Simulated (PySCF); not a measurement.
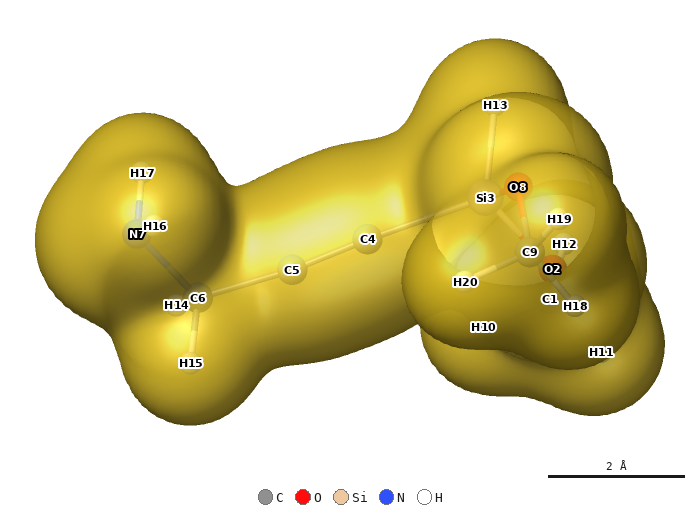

*C5H11NO2Si. Isosurface of the electron density at 0.05 e/Å³ (yellow), seen from one side.*

Geometry: GFN2-xTB.

Level of theory: PBE0/pcSseg-1, SCF density, gas phase, non-relativistic (PySCF).

```yaml
atoms:
  - { symbol: C, position_ang: [-2.1976, 2.2100, -0.2288] }
  - { symbol: O, position_ang: [-2.2407, 0.8268, -0.0631] }
  - { symbol: Si, position_ang: [-1.2730, -0.2925, -0.7427] }
  - { symbol: C, position_ang: [0.4940, 0.0998, -0.3201] }
  - { symbol: C, position_ang: [1.6224, 0.3768, 0.0044] }
  - { symbol: C, position_ang: [3.0334, 0.5845, 0.3054] }
  - { symbol: N, position_ang: [3.9097, -0.4100, -0.3035] }
  - { symbol: O, position_ang: [-1.7442, -1.7419, -0.2094] }
  - { symbol: C, position_ang: [-1.8617, -2.2236, 1.0956] }
  - { symbol: H, position_ang: [-1.2024, 2.5994, 0.0012] }
  - { symbol: H, position_ang: [-2.9276, 2.6544, 0.4491] }
  - { symbol: H, position_ang: [-2.4473, 2.4822, -1.2575] }
  - { symbol: H, position_ang: [-1.4674, -0.4577, -2.1750] }
  - { symbol: H, position_ang: [3.3413, 1.5734, -0.0523] }
  - { symbol: H, position_ang: [3.1842, 0.5504, 1.3902] }
  - { symbol: H, position_ang: [3.6580, -1.3392, 0.0190] }
  - { symbol: H, position_ang: [3.7983, -0.3989, -1.3125] }
  - { symbol: H, position_ang: [-2.5056, -1.5767, 1.6949] }
  - { symbol: H, position_ang: [-2.2991, -3.2219, 1.0442] }
  - { symbol: H, position_ang: [-0.8798, -2.2846, 1.5731] }
```

### Which contacts does the surface bridge?

At this value the surface is in one piece. It bridges the sampled C–C (1.21 Å), C–O (1.39 Å), C–N (1.46 Å) and Si–O (1.61 Å) contacts, where the density stays above the isovalue. On the grid the lowest density along these lines, outside the cores, is 2.7 e/Å³ (C–C, 1.21 Å), 1.8 e/Å³ (C–O, 1.39 Å), 1.8 e/Å³ (C–N, 1.46 Å) and 1 e/Å³ (Si–O, 1.61 Å).

The PBE0/pcSseg-1 NMR shielding run behind this (20 atoms in its input) took 74 s of wall time on one thread of Intel Xeon Platinum 8259CL, with a peak memory of 0.96 GiB. The host was shared, so the time is rough.
